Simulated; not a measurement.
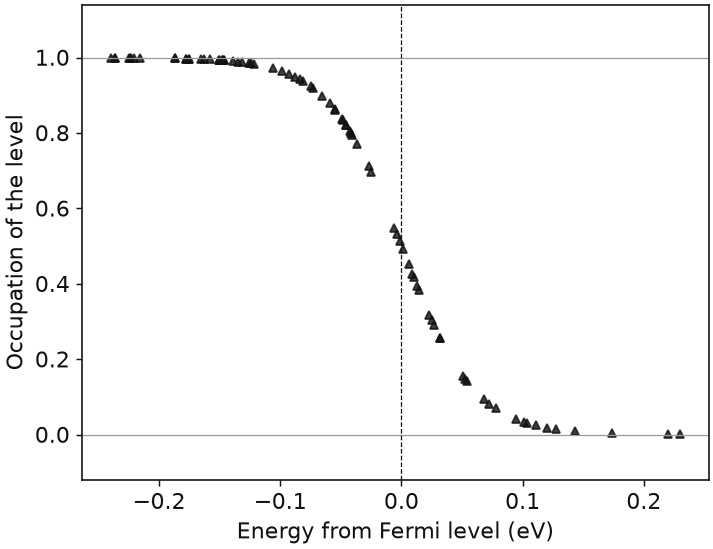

Occupations of the one-electron levels of the k mesh against their energy, from a run on Pd, space group Fd-3m, 2 atoms in the cell, with the program.

Name the smearing function and its width.

Answer. Fermi-Dirac smearing with a width of 0.03 eV. The occupations stay between 0 and 1 and have long exponential tails; the slope at the Fermi level is 1/(4 × width).

Run time: the run behind this (2 atoms in its input) took 33 s of wall time on one thread of AMD EPYC 7R32 (Zen 2), with a peak memory of 0.46 GiB. The host was shared with other jobs. The program was a development build.
